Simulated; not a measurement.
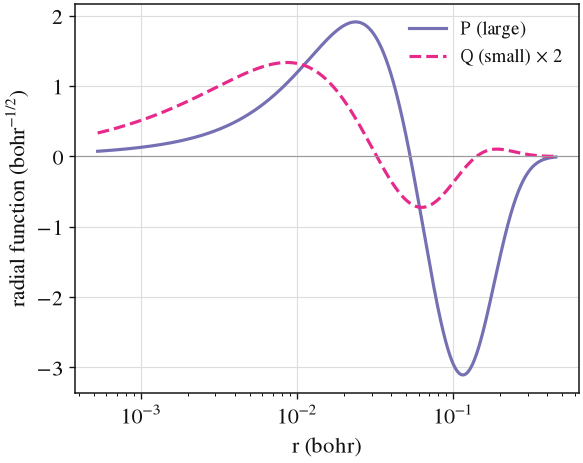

The americium ion Am⁸⁰⁺; electrons: [Ne] 3s2 3p3 (3p1/2: 2, 3p3/2: 1). Theory: Dirac Kohn-Sham, BLYP, spin-unpolarised, spherical densities, finite nucleus (computed with the in-house radial solver).

The plot shows the large and small radial components of the 3p1/2 spinor.

Read the plot.

Answer. The spinor has κ = 1: the large component has l = 1 and 1 radial node (r = 0.0530 bohr), the small one has l = 0. The small component carries 1.3 % of the norm; ⟨r⟩ = 0.122 bohr and the eigenvalue is −12.18 keV.

Run time: the run behind this took 0.07 s of wall time on one thread (processor not recorded).
